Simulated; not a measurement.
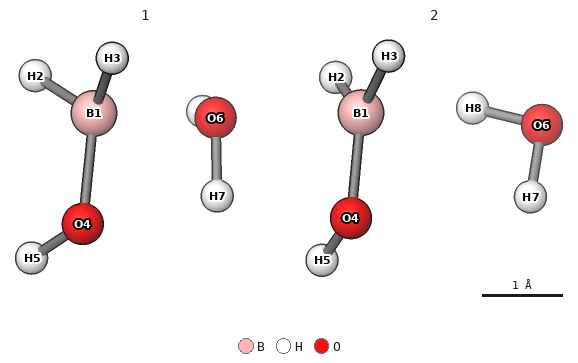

Two geometries of BH₅O₂, drawn at one scale. One is the start of a relaxation, the other its converged end. The picture is a ball-and-stick view, seen at a tilt.

All numbers below come from an electronic-structure code, RKS LDA/def2-SVP. Set-up: no spin polarisation; force threshold 0.03 eV/Å; at most 50 steps.

Q: Which of the two is the end point?

A: Structure 1 is the relaxed one. The run prepares an end point of a later path (reaction) calculation, from a guessed geometry. The largest move after the best rigid fit is that of O6, 0.58 Å. By element the largest moves are O 0.58 Å, H 0.35 Å, B 0.31 Å. Some distances before and after: B1–O6 2.598 → 1.708 Å, B1–O4 1.352 → 1.422 Å, B1–H2 1.208 → 1.237 Å, O6–H7 0.978 → 0.998 Å. Bond angles that change, for instance: H2–B1–H3 122.6° → 117.7°, H2–B1–O4 120.5° → 117.0°, H7–O6–H8 103.0° → 105.9°. The energy falls by 8.64 kcal/mol in 11 geometry steps. Largest force component: 0.7 eV/Å at the start, 0.029 eV/Å at the end.

Timing: the LDA/def2-SVP relaxation behind this (8 atoms in its input) took 12 s of wall time on one thread of Arm Neoverse V1, with a peak memory of 0.11 GiB. The host was shared, so the time is rough. The program was a development build.
